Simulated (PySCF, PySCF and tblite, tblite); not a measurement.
# C₇H₆OS: a path driven as pyramidal inversion, and NMR exchange

How fast is pyramidal inversion in C₇H₆OS (`C[S@@](=O)c1cc2ccc1=2`), and when do the exchanging lines merge?

Programs: PySCF 2.14.0 with density-fitted response routines of our own, and tblite 0.8.0. All values are computed, except where a source is named. Atoms count from 0 throughout.

## Step 1: The starting structure

15 atoms, charge 0, multiplicity 1; geometry from: force field or distance geometry start.

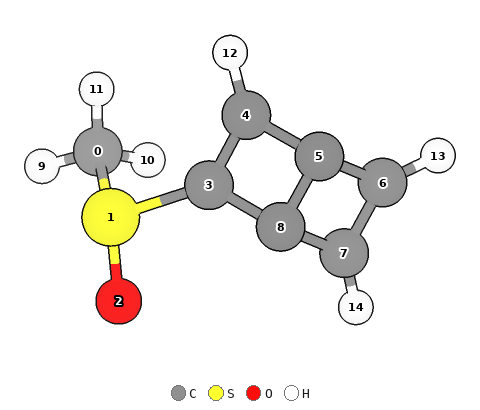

The starting geometry (carbon grey, sulfur yellow, oxygen red, hydrogen white), atoms numbered.

## Step 2: GFN2-xTB relaxation, start minimum

What the job is given:

```
{"job": {"xc": "GFN2-xTB", "basis": "xTB", "kind": "relax"}, "charge": 0, "multiplicity": 1}
C      2.351200    -0.005900    -0.879600
S      1.875100    -0.038200     0.858000
O      1.902200     1.364200     1.381400
C      0.152400    -0.471800     0.632200
C     -0.548300    -1.407400    -0.037000
C     -1.781200    -0.880700     0.473400
C     -2.609100     0.175000    -0.034200
C     -1.900000     1.085900     0.676800
C     -1.064800     0.033600     1.174100
H      3.374000     0.336100    -0.951000
H      1.692500     0.687300    -1.425200
H      2.260200    -1.009500    -1.302600
H     -0.315500    -2.222700    -0.703600
H     -3.457500     0.198500    -0.703400
H     -1.935800     2.163700     0.818800
```

Launch:

```console
$ OMP_NUM_THREADS=1 python ens_run.py task.json out
```

One launch serves the whole session.

Output:

```text
step      E/eV     max force
  0    -681.60737    9.814
  1    -682.66357    2.524
  2    -682.86349    1.265
  3    -682.94397    0.819
  4    -683.03732    0.954
  5    -683.08164    0.762
  6    -683.10719    0.296
  7    -683.11586    0.292
  8    -683.13113    0.415
  9    -683.15152    0.632
 10    -683.17806    0.618
 11    -683.20624    0.509
 12    -683.23107    0.451
 13    -683.24642    0.349
 14    -683.25934    0.320
 15    -683.27406    0.290
 16    -683.28728    0.376
 17    -683.29908    0.368
 18    -683.30732    0.228
 19    -683.31342    0.159
 20    -683.31747    0.171
 21    -683.32020    0.193
 22    -683.32301    0.162
 23    -683.32644    0.162
 24    -683.32984    0.160
 25    -683.33284    0.156
 26    -683.33537    0.134
 27    -683.33751    0.113
 28    -683.33949    0.114
 29    -683.34148    0.135
 30    -683.34402    0.161
 31    -683.34683    0.134
 32    -683.34958    0.131
 33    -683.35190    0.098
 34    -683.35369    0.119
 35    -683.35505    0.120
 36    -683.35625    0.091
 37    -683.35734    0.123
 38    -683.35845    0.118
 39    -683.35920    0.061
 40    -683.35961    0.053
 41    -683.35986    0.042
 42    -683.36005    0.045
 43    -683.36023    0.035
 44    -683.36039    0.038
 45    -683.36056    0.039
 46    -683.36075    0.049
 47    -683.36097    0.045
 48    -683.36116    0.032
 49    -683.36131    0.031
 50    -683.36145    0.036
 51    -683.36161    0.035
 52    -683.36181    0.036
 53    -683.36203    0.045
 54    -683.36227    0.046
 55    -683.36252    0.047
 56    -683.36281    0.047
 57    -683.36312    0.047
 58    -683.36341    0.048
 59    -683.36364    0.029
 60    -683.36380    0.026
 61    -683.36390    0.022
 62    -683.36397    0.025
 63    -683.36404    0.018
 64    -683.36409    0.017
 65    -683.36413    0.014
 66    -683.36416    0.016
 67    -683.36421    0.018
 68    -683.36428    0.032
 69    -683.36439    0.042
 70    -683.36452    0.040
 71    -683.36465    0.035
 72    -683.36478    0.038
 73    -683.36492    0.037
 74    -683.36513    0.037
 75    -683.36542    0.047
 76    -683.36579    0.051
 77    -683.36619    0.060
 78    -683.36659    0.069
 79    -683.36691    0.039
 80    -683.36709    0.047
 81    -683.36723    0.027
 82    -683.36732    0.021
 83    -683.36744    0.024
 84    -683.36751    0.022
 85    -683.36755    0.015
 86    -683.36758    0.012
 87    -683.36760    0.011
 88    -683.36761    0.007
 89    -683.36761    0.007
 90    -683.36762    0.008
 91    -683.36764    0.010
 92    -683.36765    0.009
 93    -683.36767    0.013
 94    -683.36770    0.017
 95    -683.36776    0.026
 96    -683.36787    0.039
 97    -683.36804    0.039
 98    -683.36822    0.028
 99    -683.36838    0.031
100    -683.36853    0.036
101    -683.36866    0.049
102    -683.36880    0.046
103    -683.36890    0.016
104    -683.36894    0.014
105    -683.36897    0.016
106    -683.36901    0.015
107    -683.36903    0.010
108    -683.36904    0.008
109    -683.36905    0.007
110    -683.36906    0.006
111    -683.36906    0.004
112    -683.36906    0.003
113    -683.36906    0.002
```

Gain 1.762 eV; displacement 0.39 Å root mean square.

## Step 3: Relaxed scan, inversion

What the job is given:

```
{"job": {"xc": "GFN2-xTB", "basis": "xTB", "coordinate": [["t", [3, 0, 2, 1], 0.3333333333333333], ["t", [0, 2, 3, 1], 0.3333333333333333], ["t", [2, 3, 0, 1], 0.3333333333333333]], "kind": "drive"}, "charge": 0, "multiplicity": 1}
C      2.522228    -0.024883    -0.839027
S      1.943652    -0.143443     0.922331
O      2.005084     1.208988     1.470522
C      0.210184    -0.369998     0.421388
C     -0.570217    -1.445674    -0.130930
C     -1.742532    -0.722682    -0.054356
C     -2.839896     0.112958     0.113904
C     -2.059680     1.194608     0.618098
C     -0.875386     0.478526     0.541843
H      3.588858     0.174007    -0.819768
H      2.000624     0.788515    -1.331233
H      2.322498    -0.970904    -1.328311
H     -0.336371    -2.432698    -0.491313
H     -3.893679    -0.038630    -0.051064
H     -2.279781     2.199300     0.936002
```

Output:

```text
point  coordinate     E/eV
  0     38.400     -683.24081
  1     29.600     -682.85886
  2     19.300     -682.26937
  3      5.900     -681.50272
  4    -19.300     -682.26792
  5    -29.500     -682.85496
  6    -38.100     -683.22567
  7    -45.200     -683.35897
```

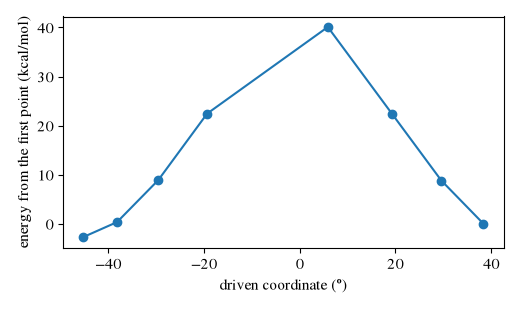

Energy along the scan.

## Step 4: Nudged elastic band, leg 1

Changed since step 3:

```diff
@@ -1,2 +1,2 @@
-{"job": {"xc": "GFN2-xTB", "basis": "xTB", "coordinate": [["t", [3, 0, 2, 1], 0.3333333333333333], ["t", [0, 2, 3, 1], 0.3333333333333333], ["t", [2, 3, 0, 1], 0.3333333333333333]], "kind": "drive"}, "charge": 0, "multiplicity": 1}
+{"job": {"xc": "GFN2-xTB", "basis": "xTB", "kind": "neb"}, "charge": 0, "multiplicity": 1}
 C      2.522228    -0.024883    -0.839027
```

Output:

```text
image   E - E0 / eV
  0       0.0000
  1       0.0154
  2       1.1658
  3       9.2710
  4       0.3984
  5       0.0301
  6      -0.0001
```

The run did not converge, so its numbers are no properties of the molecule.

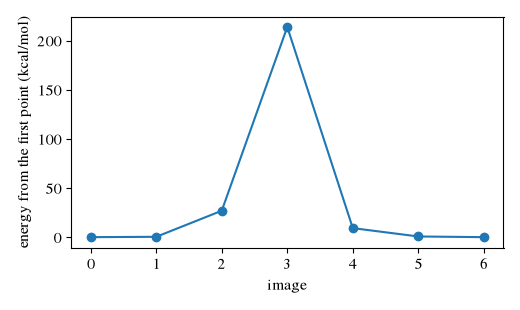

Energy along the band.

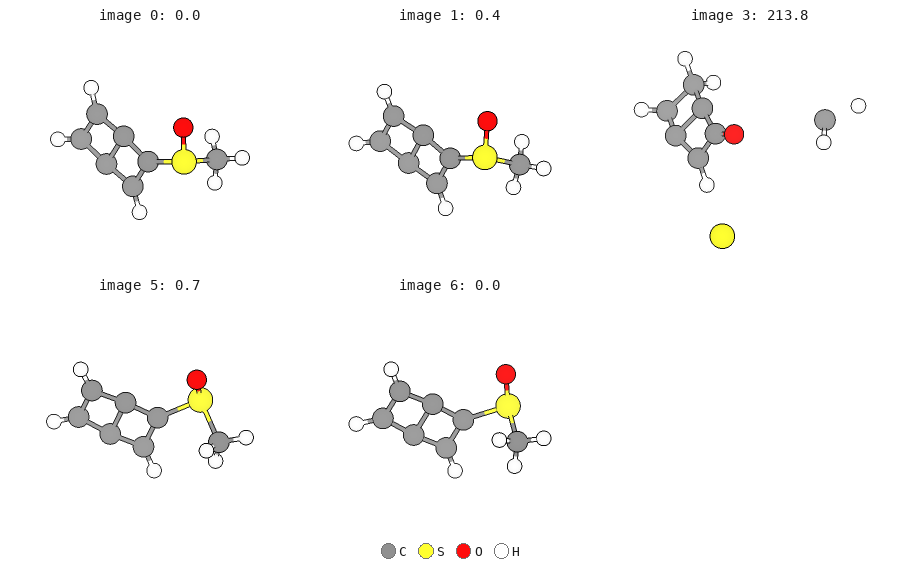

Images along the band, with energies in kcal/mol.

## Step 5: Saddle search, leg 1

What the job is given:

```
{"job": {"xc": "GFN2-xTB", "basis": "xTB", "kind": "saddle"}, "charge": 0, "multiplicity": 1}
C      2.993809    -0.348767    -0.750854
S      1.672406     0.541820     0.222725
O      2.092047     1.712803     1.027669
C     -0.027599     0.159912    -0.032643
C     -0.676462    -0.993806    -0.603164
C     -1.905896    -0.590882    -0.147476
C     -3.075553    -0.089977     0.417062
C     -2.407650     0.997242     1.066140
C     -1.180609     0.668816     0.533940
H      3.788714    -0.488753    -0.029685
H      3.343276     0.200672    -1.620897
H      2.527463    -1.283829    -1.028625
H     -0.324639    -1.856336    -1.138063
H     -4.100480    -0.402272     0.340681
H     -2.718828     1.773358     1.743189
```

Output:

```text
step      E/eV     max force
  0    -681.50272   3.0192
  1    -681.33434   0.3729
  2    -681.34069   0.2901
  3    -681.34135   0.3192
  4    -681.34581   0.1347
  5    -681.34208   0.1727
  6    -681.34640   0.1026
  7    -681.34669   0.0758
  8    -681.34746   0.0150
  9    -681.34754   0.0428
 10    -681.34767   0.0090
 11    -681.34775   0.0162
 12    -681.34776   0.0000
lowest wavenumbers (cm-1): -743.4 73.6 76.2 95.0 109.4 133.9
```

Point group Cs; 1 imaginary mode, 743i cm⁻¹, carried by S1, C3, O2, C0. Steps downhill from it reached both ends.

At the saddle the angle C4–C5–C6 (174°) is nearly straight.

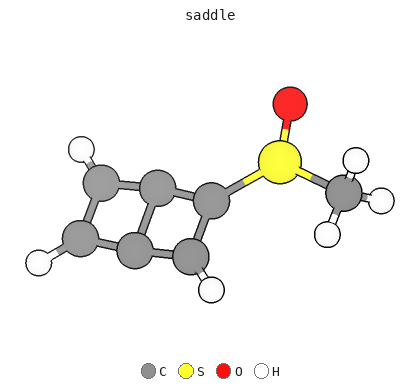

The saddle point.

## Step 6: Shieldings, start: PBE0/pcSseg-1

What the job is given:

```
{"job": {"kind": "nmr", "xc": "PBE0", "basis": "pcSseg-1", "pop": false}, "charge": 0, "multiplicity": 1}
C      2.522228    -0.024883    -0.839027
S      1.943652    -0.143443     0.922331
O      2.005084     1.208988     1.470522
C      0.210184    -0.369998     0.421388
C     -0.570217    -1.445674    -0.130930
C     -1.742532    -0.722682    -0.054356
C     -2.839896     0.112958     0.113904
C     -2.059680     1.194608     0.618098
C     -0.875386     0.478526     0.541843
H      3.588858     0.174007    -0.819768
H      2.000624     0.788515    -1.331233
H      2.322498    -0.970904    -1.328311
H     -0.336371    -2.432698    -0.491313
H     -3.893679    -0.038630    -0.051064
H     -2.279781     2.199300     0.936002
```

Output:

```text
coarse grid: 14032 points
cycle   1  E = -742.6668316922  dE =  2.100e+00  |g| = 8.951e-01  |ddm| = 4.259e+00
cycle   2  E = -741.8190146722  dE =  8.478e-01  |g| = 2.200e+00  |ddm| = 4.983e+00
cycle   3  E = -742.8096119824  dE = -9.906e-01  |g| = 2.534e-01  |ddm| = 4.216e+00
cycle   4  E = -742.8158789697  dE = -6.267e-03  |g| = 2.025e-01  |ddm| = 4.478e-01
cycle   5  E = -742.8254820582  dE = -9.603e-03  |g| = 7.768e-02  |ddm| = 2.396e-01
cycle   6  E = -742.8270597074  dE = -1.578e-03  |g| = 1.144e-02  |ddm| = 8.175e-02
cycle   7  E = -742.8270908962  dE = -3.119e-05  |g| = 4.336e-03  |ddm| = 1.781e-02
cycle   8  E = -742.8270950947  dE = -4.199e-06  |g| = 1.381e-03  |ddm| = 5.655e-03
final grid: 133648 points
cycle   9  E = -742.8948148416  dE = -1.739e-05  |g| = 1.162e-02  |ddm| = 4.773e-02
cycle  10  E = -742.8947672517  dE =  4.759e-05  |g| = 1.879e-02  |ddm| = 3.680e-02
cycle  11  E = -742.8948442259  dE = -7.697e-05  |g| = 3.433e-03  |ddm| = 2.626e-02
cycle  12  E = -742.8948465616  dE = -2.336e-06  |g| = 6.910e-04  |ddm| = 3.844e-03
cycle  13  E = -742.8948466749  dE = -1.133e-07  |g| = 2.833e-04  |ddm| = 9.183e-04
cycle  14  E = -742.8948466960  dE = -2.104e-08  |g| = 6.303e-05  |ddm| = 3.180e-04
cycle  15  E = -742.8948466968  dE = -8.158e-10  |g| = 2.312e-05  |ddm| = 7.742e-05
converged SCF energy = -742.8948466968

GIAO shielding tensors (ppm)
atom      isotropic    diamagn.    paramagn.     s11        s22        s33       span
  0 C      137.088     253.380    -116.292    104.625    124.970    181.671     77.046
  1 S      199.342    1051.386    -852.044     46.834     98.280    452.912    406.078
  2 O      299.538     396.524     -96.986     99.810    313.103    485.700    385.890
  3 C       20.987     262.125    -241.138    -46.534      0.779    108.715    155.249
  4 C       50.374     253.955    -203.581     -8.436     11.867    147.691    156.127
  5 C       56.342     271.084    -214.743    -78.335     52.777    194.583    272.918
  6 C       45.955     260.208    -214.253    -26.218     12.542    151.542    177.759
  7 C       42.728     255.214    -212.487    -30.247      7.815    150.615    180.863
  8 C       50.334     253.039    -202.706    -72.802     52.347    171.456    244.258
  9 H       28.938      28.100       0.838     26.283     26.383     34.148      7.865
 10 H       29.043      31.239      -2.196     26.291     28.733     32.105      5.814
 11 H       29.728      30.867      -1.140     26.146     28.267     34.771      8.626
 12 H       24.198      31.864      -7.666     21.753     24.350     26.491      4.738
 13 H       23.954      31.478      -7.524     21.784     24.502     25.577      3.793
 14 H       23.732      32.118      -8.385     21.413     24.667     25.117      3.704
```

Run time: 22 s. Hardware: 1 thread of AMD EPYC 7B13, shared host; peak memory 0.84 GiB.

In short: HOMO -6.45 eV, LUMO -1.47 eV; dipole 3.58 D.

## Step 7: Shieldings, saddle of leg 1: PBE0/pcSseg-1

What the job is given:

```
{"job": {"kind": "nmr", "xc": "PBE0", "basis": "pcSseg-1", "pop": false}, "charge": 0, "multiplicity": 1}
C      2.981256    -0.361878    -0.725924
S      1.660236     0.607289     0.143527
O      2.094376     1.816103     0.892329
C     -0.007306     0.094655     0.065500
C     -0.665860    -1.013497    -0.579616
C     -1.893207    -0.617494    -0.113214
C     -3.068394    -0.101078     0.426166
C     -2.405156     0.998121     1.064529
C     -1.164083     0.620255     0.608433
H      3.696098    -0.701684     0.015338
H      3.453348     0.286160    -1.456085
H      2.464758    -1.188180    -1.195460
H     -0.323881    -1.829838    -1.188270
H     -4.088850    -0.430124     0.367330
H     -2.733336     1.821192     1.675418
```

Output:

```text
coarse grid: 14032 points
cycle   1  E = -742.6070190169  dE =  2.166e+00  |g| = 8.831e-01  |ddm| = 4.252e+00
cycle   2  E = -741.5654764579  dE =  1.042e+00  |g| = 2.353e+00  |ddm| = 4.317e+00
cycle   3  E = -742.7470891699  dE = -1.182e+00  |g| = 2.703e-01  |ddm| = 3.563e+00
cycle   4  E = -742.7585122226  dE = -1.142e-02  |g| = 1.946e-01  |ddm| = 6.597e-01
cycle   5  E = -742.7683920242  dE = -9.880e-03  |g| = 4.917e-02  |ddm| = 2.771e-01
cycle   6  E = -742.7689079026  dE = -5.159e-04  |g| = 2.240e-02  |ddm| = 7.675e-02
cycle   7  E = -742.7690354293  dE = -1.275e-04  |g| = 8.284e-03  |ddm| = 2.861e-02
cycle   8  E = -742.7690530517  dE = -1.762e-05  |g| = 1.634e-03  |ddm| = 8.784e-03
cycle   9  E = -742.7690537292  dE = -6.775e-07  |g| = 6.662e-04  |ddm| = 3.048e-03
final grid: 133648 points
cycle  10  E = -742.8367272918  dE = -1.463e-05  |g| = 1.154e-02  |ddm| = 4.589e-02
cycle  11  E = -742.8366538067  dE =  7.349e-05  |g| = 2.080e-02  |ddm| = 3.924e-02
cycle  12  E = -742.8367583371  dE = -1.045e-04  |g| = 2.934e-03  |ddm| = 2.935e-02
cycle  13  E = -742.8367600837  dE = -1.747e-06  |g| = 3.319e-04  |ddm| = 3.299e-03
cycle  14  E = -742.8367601064  dE = -2.277e-08  |g| = 1.954e-04  |ddm| = 6.369e-04
cycle  15  E = -742.8367601142  dE = -7.750e-09  |g| = 7.521e-05  |ddm| = 2.797e-04
cycle  16  E = -742.8367601155  dE = -1.302e-09  |g| = 3.009e-05  |ddm| = 1.013e-04
cycle  17  E = -742.8367601157  dE = -2.335e-10  |g| = 9.582e-06  |ddm| = 3.816e-05
converged SCF energy = -742.8367601157

GIAO shielding tensors (ppm)
atom      isotropic    diamagn.    paramagn.     s11        s22        s33       span
  0 C      141.199     254.151    -112.952    109.844    129.413    184.340     74.496
  1 S      300.886    1054.849    -753.964    150.891    170.330    581.435    430.544
  2 O      334.122     397.235     -63.113    156.732    210.574    635.062    478.330
  3 C       48.779     261.752    -212.973      7.964     23.973    114.401    106.437
  4 C       64.305     252.405    -188.101     17.139     32.566    143.209    126.069
  5 C       51.686     268.824    -217.137    -79.673     50.450    184.281    263.954
  6 C       64.683     260.496    -195.814      2.019     39.589    152.440    150.421
  7 C       43.197     256.928    -213.731    -27.709      6.852    150.449    178.158
  8 C       64.025     251.894    -187.869    -39.842     70.236    161.680    201.522
  9 H       27.495      27.730      -0.235     23.241     26.190     33.053      9.813
 10 H       27.486      27.746      -0.260     23.219     26.187     33.051      9.832
 11 H       29.031      31.622      -2.591     25.206     27.233     34.652      9.446
 12 H       24.954      31.610      -6.656     22.012     25.754     27.096      5.084
 13 H       25.018      31.775      -6.757     22.794     24.834     27.425      4.631
 14 H       24.064      32.084      -8.021     22.421     24.867     24.903      2.482
```

Wall time 23 s (1 thread of AMD EPYC 7B13, shared host); peak memory 0.99 GiB.

Key values: HOMO -5.18 eV, LUMO -1.11 eV; dipole 4.05 D.

## Step 8: The path in numbers

What the job is given:

```
{"job": {"smiles": "CS(=O)c1cc2ccc1=2", "charge": 0, "mult": 1, "motion": "inversion", "what": "sulfoxide", "atoms": [1], "drives": [{"terms": [["t", [3, 0, 2, 1], 0.3333333333333333], ["t", [0, 2, 3, 1], 0.3333333333333333], ["t", [2, 3, 0, 1], 0.3333333333333333]], "neg": true, "n": 8}], "study": "path", "level": {"kind": "nmr", "xc": "PBE0", "basis": "pcSseg-1"}, "fields": [60, 360, 500], "first": 1, "seed": 78, "kind": "path"}, "charge": 0, "multiplicity": 1}
C      2.522228    -0.024883    -0.839027
S      1.943652    -0.143443     0.922331
O      2.005084     1.208988     1.470522
C      0.210184    -0.369998     0.421388
C     -0.570217    -1.445674    -0.130930
C     -1.742532    -0.722682    -0.054356
C     -2.839896     0.112958     0.113904
C     -2.059680     1.194608     0.618098
C     -0.875386     0.478526     0.541843
H      3.588858     0.174007    -0.819768
H      2.000624     0.788515    -1.331233
H      2.322498    -0.970904    -1.328311
H     -0.336371    -2.432698    -0.491313
H     -3.893679    -0.038630    -0.051064
H     -2.279781     2.199300     0.936002
```

Output:

```text
stationary points (kcal/mol above the start)
  n  kind          group   xTB      DFT    lowest mode
  0  minimum      C1       0.00     0.00      31.6
  1  saddle       Cs      46.61    36.80    -743.4
  2  minimum      C1      -0.00     0.00      31.6

GFN2-xTB energies: T/K, barrier G, reaction G (kcal/mol), k forward, k back (1/s)
 150.00    45.36    -0.00   2.59e-54   2.57e-54
 200.00    45.38    -0.00   1.08e-37   1.07e-37
 250.00    45.41    -0.00   1.05e-27   1.04e-27
 298.15    45.44    -0.00   3.05e-21   3.03e-21
 350.00    45.48    -0.00    2.9e-16   2.88e-16
 400.00    45.53    -0.00   1.11e-12   1.11e-12
 500.00    45.63    -0.01   1.18e-07   1.17e-07

PBE0/pcSseg-1 + D3(BJ) energies: T/K, barrier G, reaction G (kcal/mol), k forward, k back (1/s)
 150.00    35.54    -0.00   5.19e-40   5.15e-40
 200.00    35.56    -0.00   5.73e-27    5.7e-27
 250.00    35.59    -0.00   3.99e-19   3.98e-19
 298.15    35.63    -0.00   4.77e-14   4.75e-14
 350.00    35.67    -0.00    3.9e-10   3.89e-10
 400.00    35.71    -0.00   2.56e-07   2.55e-07
 500.00    35.82    -0.00     0.0023    0.00229
```

Barriers by level (kcal/mol; entropies in cal/(mol K)). Zero-point and thermal terms come from xTB in every row. ΔG‡ leaves symmetry out; the rate counts one path; effective ΔG‡, where given, is the barrier that would give that rate by Eyring's equation alone:

| level | ΔE‡ | with zero-point | ΔH‡ | ΔS‡ | ΔG‡ (298 K) | ΔE of reaction | k at 298 K (1/s) | effective ΔG‡ |
| --- | --- | --- | --- | --- | --- | --- | --- | --- |
| GFN2-xTB | 46.61 | 45.32 | 45.19 | -0.8 | 45.44 | 0.00 | 3.1e-21 | 45.44 |
| PBE0/pcSseg-1 + D3(BJ) | 36.80 | 35.50 | 35.38 | -0.8 | 35.63 | 0.00 | 4.8e-14 | 35.63 |

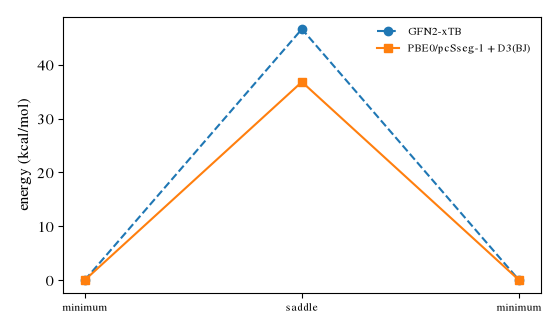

The xTB stationary points, at both levels.

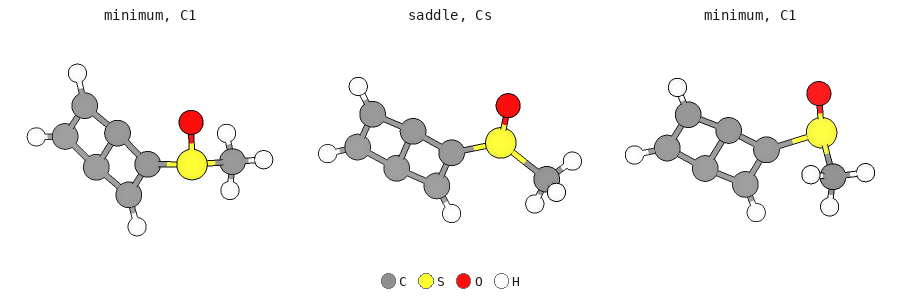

The stationary points in order.

[end of part 1 of 2]
